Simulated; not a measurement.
# Pulling a contact apart: apex-to-apex contact, between Cu electrodes

Runs of an apex-to-apex contact, between Cu electrodes, by PBE; each point is a run of its own. Both spins are treated alike.

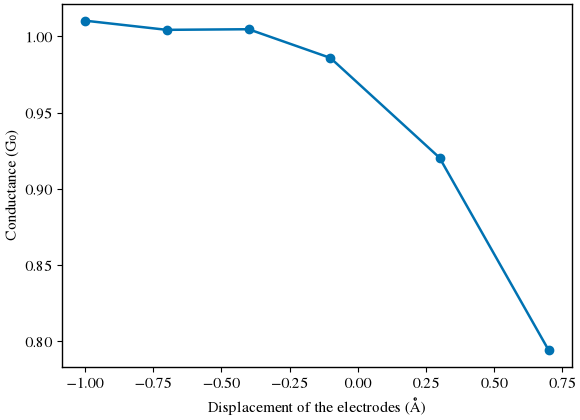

The conductance goes from 1.0 G₀ at −1.0 Å to 0.79 at 0.7 Å. Single conductances are uncertain: the largest of the program's own error estimates, for the mesh of k-points, reaches 37 %, and others add to it. Displacements count from the starting structure.

| Displacement of the electrodes (Å) | Conductance (G₀) |
| --- | --- |
| −1 | 1.0 |
| −0.7 | 1.0 |
| −0.4 | 1.0 |
| −0.1 | 0.99 |
| 0.3 | 0.92 |
| 0.7 | 0.79 |

Values given without a source come from calculations.

Wall times in the study that this comes from, which may hold more runs than are used here (SCF and transmission, PBE, Cu, 62 atoms, k-mesh 4×4×1, cutoff 420 eV): 6 runs, 9.1 to 10 min each, on 8 threads of Intel Xeon at 2.70GHz, shared host.
